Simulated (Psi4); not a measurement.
## S2F2: energy and gradient calculation

- system: S2F2 (Difluorodisulfane), SMILES FSSF
- method: wB97X-D/def2-TZVP, RKS (Psi4 1.11)

The geometry comes from this level: GFN2-xTB.

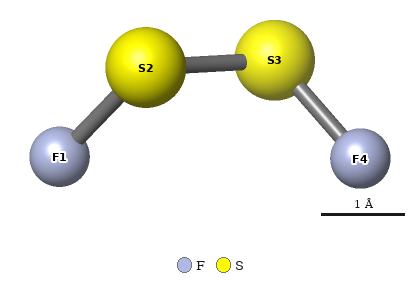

Fig. 1: The input geometry (ball-and-stick view, seen on its broad side; atoms are numbered from 1 in the order of the input). Bond lengths as drawn: F–S 1.69 Å and S–S 1.92 Å.

## The input (run.py)
```python
import psi4

psi4.set_memory('1600 MB')
psi4.set_num_threads(1)
psi4.core.set_output_file('psi4.out', False)

geom = psi4.geometry("""
0 1
F     -1.807340    -0.221690    -0.627860
S     -0.459150     0.805490    -0.623660
S      1.055580    -0.303530    -0.217800
F      1.210900    -0.280260     1.469320
symmetry c1
""")

options = {'basis': 'def2-TZVP', 'reference': 'rks', 'scf_type': 'df', 'damping_percentage': 30}
psi4.set_options(options)

e_tot = psi4.gradient('wb97x-d')
print('gradient / Eh bohr^-1')
print(e_tot.np.round(6))
```

Launched with:
```bash
python run.py
```

## Log
```
gradient() will perform analytic gradient computation.

   => Loading Basis Set <=

    Name: DEF2-TZVP
    Role: ORBITAL
    Keyword: BASIS

   => WB97X-D: Empirical Dispersion <=

    Chai and Head-Gordon Dispersion Correction

        s6 =       1.000000

         ---------------------------------------------------------
                                   SCF
                              RKS Reference
                        1 Threads,   1525 MiB Core
         ---------------------------------------------------------

  ==> Geometry <==

    Molecular point group: c1
    Full point group: C1

    Geometry (in Angstrom), charge = 0, multiplicity = 1:

       Center              X                  Y                   Z               Mass
    ------------   -----------------  -----------------  -----------------  -----------------
         F           -1.883243696491    -0.285574557323    -0.520770328704    18.998403162730
         S           -0.535053696491     0.741605442677    -0.516570328704    31.972071174400
         S            0.979676303509    -0.367414557323    -0.110710328704    31.972071174400
         F            1.134996303509    -0.344144557323     1.576409671296    18.998403162730

  Running in c1 symmetry.

  Rotational constants: A =      0.34392  B =      0.08999  C =      0.08386 [cm^-1]
  Rotational constants: A =  10310.58077  B =   2697.93653  C =   2514.01824 [MHz]
  Nuclear repulsion =  224.834004591039388

  Charge       = 0
  Multiplicity = 1
  Electrons    = 50
  Nalpha       = 25
  Nbeta        = 25

  ==> Algorithm <==

  SCF Algorithm Type is DF.
  DIIS enabled.
  MOM disabled.
  Fractional occupation disabled.
  Guess Type is SAD.
  Energy threshold   = 1.00e-08
  Density threshold  = 1.00e-08
  Integral threshold = 1.00e-12

  ==> Primary Basis <==

  Basis Set: DEF2-TZVP
    Blend: DEF2-TZVP
    Number of shells: 48
    Number of basis functions: 136
    Number of Cartesian functions: 156
    Spherical Harmonics?: true
    Max angular momentum: 3

  ==> DFT Potential <==

   => LibXC <=

    Version 7.1.2

   => Composite Functional: WB97X-D <=

    wB97X-D Hyb-GGA Exchange-Correlation Functional

    Deriv               =              1
    GGA                 =           TRUE
    Meta                =          FALSE

    Exchange Hybrid     =           TRUE
    MP2 Hybrid          =          FALSE

   => Exchange-Correlation Functionals <=

    1.0000   wB97X-D range-separated functional

   => Exact (HF) Exchange <=

    0.7780            HF,LR [omega = 0.2000]
    0.2220               HF

   => LibXC Density Thresholds  <==

    XC_HYB_GGA_XC_WB97X_D:  1.00E-14

   => Molecular Quadrature <=

    Radial Scheme          =       TREUTLER
    Pruning Scheme         =           NONE
    Nuclear Scheme         =       TREUTLER

    Blocking Scheme        =         OCTREE
    BS radius alpha        =              1
    Pruning alpha          =              1
    Radial Points          =             75
    Spherical Points       =            302
    Total Points           =          85892
    Total Blocks           =            701
    Max Points             =            255
    Max Functions          =            130
    Weights Tolerance      =       1.00E-15

   => Loading Basis Set <=

    Name: (DEF2-TZVP AUX)
    Role: JKFIT
    Keyword: DF_BASIS_SCF

  ==> Integral Setup <==

  DFHelper Memory: AOs need 0.162 GiB; user supplied 0.882 GiB.
  SCF_SUBTYPE=INCORE selected. In-core MEM_DF algorithm will be used.
  Using in-core AOs.

  ==> MemDFJK: Density-Fitted J/K Matrices <==

    J tasked:                   Yes
    K tasked:                   Yes
    wK tasked:                  Yes
    Omega:                2.000E-01
    Memory [MiB]:               902
    Algorithm:                 Core
    Schwarz Cutoff:           1E-12
    Mask sparsity (%):       7.5151
    Fitting Condition:        1E-10

   => Auxiliary Basis Set <=

  Basis Set: (DEF2-TZVP AUX)
    Blend: DEF2-UNIVERSAL-JKFIT
    Number of shells: 126
    Number of basis functions: 410
    Number of Cartesian functions: 496
    Spherical Harmonics?: true
    Max angular momentum: 4

  Cached 100.0% of DFT collocation blocks in 0.236 [GiB].

  Minimum eigenvalue in the overlap matrix is 2.5759971034E-03.
  Reciprocal condition number of the overlap matrix is 6.0841342937E-04.
    Using symmetric orthogonalization.

  ==> Pre-Iterations <==

  SCF Guess: Superposition of Atomic Densities via on-the-fly atomic UHF (no occupation information).

   -------------------------
    Irrep   Nso     Nmo
   -------------------------
     A        136     136
   -------------------------
    Total     136     136
   -------------------------

  ==> Iterations <==

                           Total Energy        Delta E     RMS |[F,P]|

   @DF-RKS iter SAD:  -995.66436536849835   -9.95664e+02   0.00000e+00
   @DF-RKS iter   1:  -995.99779005842538   -3.33425e-01   4.32129e-03 ADIIS/DIIS
   @DF-RKS iter   2:  -995.93376478108621    6.40253e-02   5.37646e-03 ADIIS/DIIS/DAMP=30%
   @DF-RKS iter   3:  -995.73325966654829    2.00505e-01   5.86551e-04 ADIIS/DIIS/DAMP=30%
   @DF-RKS iter   4:  -996.02919523592107   -2.95936e-01   9.37886e-04 ADIIS/DIIS/DAMP=30%
   @DF-RKS iter   5:  -996.02736867697138    1.82656e-03   2.72652e-04 ADIIS/DIIS/DAMP=30%
   @DF-RKS iter   6:  -996.07050347409472   -4.31348e-02   1.11391e-04 ADIIS/DIIS/DAMP=30%
   @DF-RKS iter   7:  -996.07871231128502   -8.20884e-03   7.48476e-05 DIIS/DAMP=30%
   @DF-RKS iter   8:  -996.08644953415057   -7.73722e-03   5.14480e-05 DIIS/DAMP=30%
   @DF-RKS iter   9:  -996.08858335950572   -2.13383e-03   4.00829e-05 DIIS/DAMP=30%
   @DF-RKS iter  10:  -996.08883365483052   -2.50295e-04   2.78111e-05 DIIS/DAMP=30%
   @DF-RKS iter  11:  -996.08918098080358   -3.47326e-04   1.66267e-05 DIIS/DAMP=30%
   @DF-RKS iter  12:  -996.08951841447299   -3.37434e-04   9.32487e-06 DIIS/DAMP=30%
   @DF-RKS iter  13:  -996.08975974851751   -2.41334e-04   4.58188e-06 DIIS/DAMP=30%
   @DF-RKS iter  14:  -996.08989407070317   -1.34322e-04   1.29091e-06 DIIS/DAMP=30%
   @DF-RKS iter  15:  -996.09007308076616   -1.79010e-04   3.17026e-07 DIIS/DAMP=30%
   @DF-RKS iter  16:  -996.09015576255126   -8.26818e-05   1.18221e-07 DIIS/DAMP=30%
   @DF-RKS iter  17:  -996.09019167843644   -3.59159e-05   1.06895e-07 DIIS/DAMP=30%
   @DF-RKS iter  18:  -996.09019089959804    7.78838e-07   2.57074e-08 DIIS/DAMP=30%
   @DF-RKS iter  19:  -996.09019655206487   -5.65247e-06   6.02215e-08 DIIS/DAMP=30%
   @DF-RKS iter  20:  -996.09018917741207    7.37465e-06   1.81513e-08 DIIS/DAMP=30%
   @DF-RKS iter  21:  -996.09019254931218   -3.37190e-06   1.07084e-08 DIIS/DAMP=30%
   @DF-RKS iter  22:  -996.09019225295731    2.96355e-07   1.45690e-08 DIIS/DAMP=30%
   @DF-RKS iter  23:  -996.09019336996096   -1.11700e-06   6.10448e-09 DIIS/DAMP=30%
   @DF-RKS iter  24:  -996.09019271234297    6.57618e-07   6.39540e-09 DIIS/DAMP=30%
   @DF-RKS iter  25:  -996.09019291344111   -2.01098e-07   5.76162e-09 DIIS/DAMP=30%
   @DF-RKS iter  26:  -996.09019286424279    4.91983e-08   5.97196e-09 DIIS/DAMP=30%
   @DF-RKS iter  27:  -996.09019278785854    7.63843e-08   6.19510e-09 DIIS/DAMP=30%
   @DF-RKS iter  28:  -996.09019305516506   -2.67307e-07   1.06300e-08 DIIS/DAMP=30%
   @DF-RKS iter  29:  -996.09019283721352    2.17952e-07   9.84837e-09 DIIS/DAMP=30%
   @DF-RKS iter  30:  -996.09019268377870    1.53435e-07   8.27342e-09 DIIS/DAMP=30%
   @DF-RKS iter  31:  -996.09019237747611    3.06303e-07   2.17317e-09 DIIS/DAMP=30%
   @DF-RKS iter  32:  -996.09019264028575   -2.62810e-07   1.63143e-09 DIIS/DAMP=30%
   @DF-RKS iter  33:  -996.09019264175288   -1.46713e-09   1.97140e-10 DIIS/DAMP=30%
  Energy and wave function converged.

  ==> Post-Iterations <==

   Electrons on quadrature grid:
      Ntotal   =   50.0000072923 ; deviation = 7.292e-06

    Orbital Energies [Eh]
    ---------------------

    Doubly Occupied:

       1A    -89.146289     2A    -89.146146     3A    -24.824017
       4A    -24.823912     5A     -8.169934     6A     -8.169721
       7A     -6.120842     8A     -6.120630     9A     -6.114717
      10A     -6.114175    11A     -6.108540    12A     -6.108392
      13A     -1.304554    14A     -1.300562    15A     -0.955020
      16A     -0.770265    17A     -0.623711    18A     -0.578971
      19A     -0.569581    20A     -0.540866    21A     -0.540690
      22A     -0.521680    23A     -0.448508    24A     -0.389464
      25A     -0.387666

    Virtual:

      26A     -0.013729    27A     -0.008358    28A      0.048103
      29A      0.254497    30A      0.264594    31A      0.278116
      32A      0.297359    33A      0.330612    34A      0.352617
      35A      0.354975    36A      0.365406    37A      0.371570
      38A      0.396746    39A      0.426738    40A      0.477329
      41A      0.535492    42A      0.602065    43A      0.604171
      44A      0.662544    45A      0.672881    46A      0.696132
      47A      0.699682    48A      0.726192    49A      0.735749
      50A      0.769992    51A      0.770842    52A      0.923804
      53A      0.992340    54A      1.041290    55A      1.395833
      56A      1.408413    57A      1.426275    58A      1.433965
      59A      1.449887    60A      1.520990    61A      1.527780
      62A      1.529109    63A      1.544019    64A      1.561013
      65A      1.592187    66A      1.593427    67A      1.610867
      68A      1.615316    69A      1.668010    70A      1.674097
      71A      1.753586    72A      1.786120    73A      1.794940
      74A      1.833839    75A      1.836526    76A      1.849196
      77A      1.887993    78A      1.888630    79A      2.088345
      80A      2.105641    81A      2.109632    82A      2.183751
      83A      2.218037    84A      2.230195    85A      2.449403
      86A      2.540262    87A      2.550063    88A      2.581103
      89A      2.586578    90A      2.587710    91A      2.674425
      92A      2.735829    93A      2.740231    94A      2.948308
      95A      3.294168    96A      3.316281    97A      3.349453
      98A      3.383398    99A      3.738190   100A      3.775114
     101A      4.096834   102A      4.160160   103A      6.942191
     104A      6.947431   105A      6.947739   106A      6.949475
     107A      6.954080   108A      6.954219   109A      6.954417
     110A      6.954741   111A      6.977301   112A      6.978737
     113A      6.997502   114A      6.999458   115A      7.000353
     116A      7.010232   117A      8.345674   118A      8.348417
     119A      8.350271   120A      8.350663   121A      8.545607
     122A      8.548433   123A      8.557883   124A      8.572191
     125A      8.805751   126A      8.827369   127A      8.869756
     128A      8.871386   129A      8.993804   130A      9.082366
     131A      9.171025   132A      9.320686   133A     18.182636
     134A     18.882402   135A     56.694836   136A     56.739415

    Final Occupation by Irrep:
              A
    DOCC [    25 ]
    NA   [    25 ]
    NB   [    25 ]

  @DF-RKS Final Energy:  -996.09019264175288

   => Energetics <=

    Nuclear Repulsion Energy =            224.8340045910393883
    One-Electron Energy =               -1826.0373966626984839
    Two-Electron Energy =                 657.5130971825786901
    DFT Exchange-Correlation Energy =     -52.3994822633693786
    Empirical Dispersion Energy =          -0.0004154893032527
    VV10 Nonlocal Energy =                  0.0000000000000000
    Total Energy =                       -996.0901926417528784

Computation Completed

Properties will be evaluated at   0.000000,   0.000000,   0.000000 [a0]

Properties computed using the SCF density matrix

 Multipole Moments:

 ------------------------------------------------------------------------------------
     Multipole            Electronic (a.u.)      Nuclear  (a.u.)        Total (a.u.)
 ------------------------------------------------------------------------------------

 L = 1.  Multiply by 2.5417464519 to convert [e a0] to [Debye]
 Dipole X            :         -0.3316216            0.7175955            0.3859739
 Dipole Y            :         -0.2812236            0.6039227            0.3226991
 Dipole Z            :          0.4708234           -1.0123951           -0.5415717
 Magnitude           :                                                    0.7391958

 ------------------------------------------------------------------------------------

	total time  =         17 seconds =       0.28 minutes

         ------------------------------------------------------------
                                   SCF GRAD
         ------------------------------------------------------------

  ==> Geometry <==

    Molecular point group: c1
    Full point group: C1

    Geometry (in Angstrom), charge = 0, multiplicity = 1:

       Center              X                  Y                   Z               Mass
    ------------   -----------------  -----------------  -----------------  -----------------
         F           -1.883243696491    -0.285574557323    -0.520770328704    18.998403162730
         S           -0.535053696491     0.741605442677    -0.516570328704    31.972071174400
         S            0.979676303509    -0.367414557323    -0.110710328704    31.972071174400
         F            1.134996303509    -0.344144557323     1.576409671296    18.998403162730

  Nuclear repulsion =  224.834004591039388

  ==> Basis Set <==

  Basis Set: DEF2-TZVP
    Blend: DEF2-TZVP
    Number of shells: 48
    Number of basis functions: 136
    Number of Cartesian functions: 156
    Spherical Harmonics?: true
    Max angular momentum: 3

  ==> DFJKGrad: Density-Fitted SCF Gradients <==

    Gradient:                    1
    J tasked:                  Yes
    K tasked:                  Yes
    wK tasked:                 Yes
    Omega:               2.000E-01
    Integrals threads:           1
    Memory [MiB]:             1144
    Schwarz Cutoff:          1E-12
    Fitting Condition:       1E-10

   => Auxiliary Basis Set <=

  Basis Set: (DEF2-TZVP AUX)
    Blend: DEF2-UNIVERSAL-JKFIT
    Number of shells: 126
    Number of basis functions: 410
    Number of Cartesian functions: 496
    Spherical Harmonics?: true
    Max angular momentum: 4

  ==> DFT Potential <==

   => LibXC <=

    Version 7.1.2

   => Composite Functional: WB97X-D <=

    wB97X-D Hyb-GGA Exchange-Correlation Functional

    Deriv               =              1
    GGA                 =           TRUE
    Meta                =          FALSE

    Exchange Hybrid     =           TRUE
    MP2 Hybrid          =          FALSE

   => Exchange-Correlation Functionals <=

    1.0000   wB97X-D range-separated functional

   => Exact (HF) Exchange <=

    0.7780            HF,LR [omega = 0.2000]
    0.2220               HF

   => LibXC Density Thresholds  <==

    XC_HYB_GGA_XC_WB97X_D:  1.00E-14

   => Molecular Quadrature <=

    Radial Scheme          =       TREUTLER
    Pruning Scheme         =           NONE
    Nuclear Scheme         =       TREUTLER

    Blocking Scheme        =         OCTREE
    BS radius alpha        =              1
    Pruning alpha          =              1
    Radial Points          =             75
    Spherical Points       =            302
    Total Points           =          85892
    Total Blocks           =            701
    Max Points             =            255
    Max Functions          =            130
    Weights Tolerance      =       1.00E-15

  -Total Gradient:
     Atom            X                  Y                   Z
    ------   -----------------  -----------------  -----------------
       1       -0.020821561425    -0.017904734302    -0.000734966730
       2        0.008556232267     0.028696048308    -0.001076961120
       3        0.010411197853    -0.013099552240    -0.025154655785
       4        0.001746420516     0.002213322640     0.027144027073

	total time  =          5 seconds =       0.08 minutes
```

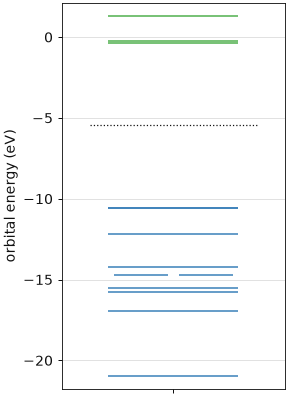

Fig. 2: Orbital energies near the frontier; the dotted line parts filled from empty levels, and levels within 0.02 eV of each other stand side by side. Highest filled −10.55 eV, lowest empty −0.37 eV, 10.18 eV apart.

## Key numbers

```tsv
quantity	value
outcome	converged
total energy	−996.090193 hartree
dispersion energy	−0.000415 hartree
basis functions	136
largest force	1.554 eV/Å
HOMO	−10.55 eV
LUMO	−0.37 eV
dipole moment	1.88 D
hardware	1 thread of Intel Xeon @ 2.50GHz (Skylake/Cascade Lake), 192 GiB of memory available, shared host
wall time	24 s
peak memory	0.62 GiB
```
